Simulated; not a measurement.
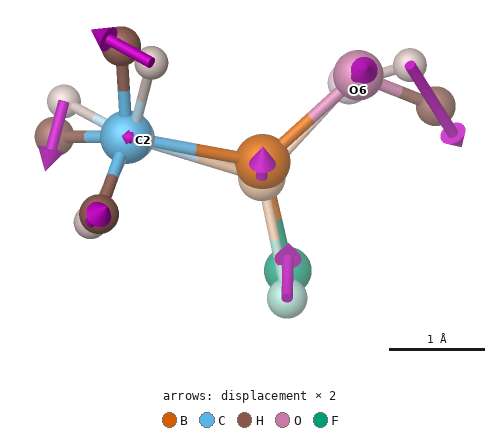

A relaxation of CH$_{4}$BFO. The starting structure is drawn faded, the final one solid; purple arrows show the displacements, 2 times their true length. The two geometries are superimposed by the best rigid fit.

Style: ball-and-stick. Shown at a tilt.

The run prepares the start of a later molecular dynamics calculation, from a guessed geometry.

Method: RKS PBE-D4/6-31G*.

Input file:
```yaml
crystal:
  periodic: [false, false, false]
  atoms:
    - { symbol: B, position_ang: [0.0, 0.0, 0.0] }
    - { symbol: C, position_ang: [0.0, 0.0, 1.6] }
    - { symbol: H, position_ang: [-0.9996, -0.3092, 1.9705] }
    - { symbol: H, position_ang: [0.7676, -0.7111, 1.9705] }
    - { symbol: H, position_ang: [0.232, 1.0203, 1.9705] }
    - { symbol: O, position_ang: [1.2211, 0.0, -0.705] }
    - { symbol: H, position_ang: [1.5209, -0.9519, -0.8599] }
    - { symbol: F, position_ang: [-1.1431, 0.0, -0.66] }
basis:
  gaussian: { orbitals: "6-31G*" }
hamiltonian:
  xc: pbe
  dispersion: d4
relax:
  f_tol: 0.02
  max_steps: 40
```

Command:
```bash
dft run input.yaml --threads 1 --pin off --max-ram 2048MiB --backend cpu --events-out ev --progress --plain --runs-dir out
```

**Describe the change and its energy.**

The atom that moves furthest after the best rigid fit is H7 (0.72 Å). By element the largest moves are H 0.72 Å, O 0.70 Å, F 0.43 Å, B 0.22 Å, C 0.06 Å. Among the contacts that change: B1–O6 1.410 → 1.368 Å, B1–F8 1.320 → 1.356 Å, O6–H7 1.010 → 0.979 Å, B1–C2 1.600 → 1.570 Å. Among the angles between lasting bonds that change: H3–C2–H5 109.4° → 106.0°, B1–C2–H4 109.5° → 112.4°. Among other motions, groups turn about B1–O6 by about 90°, B1–C2 by about 40°. Over 14 geometry steps the energy falls by 0.638 eV. The largest force component goes from 1.6 to 0.0036 eV/Å. The run took 31 s on 1 thread of Arm Neoverse V1 (shared host), peak memory 0.15 GiB.
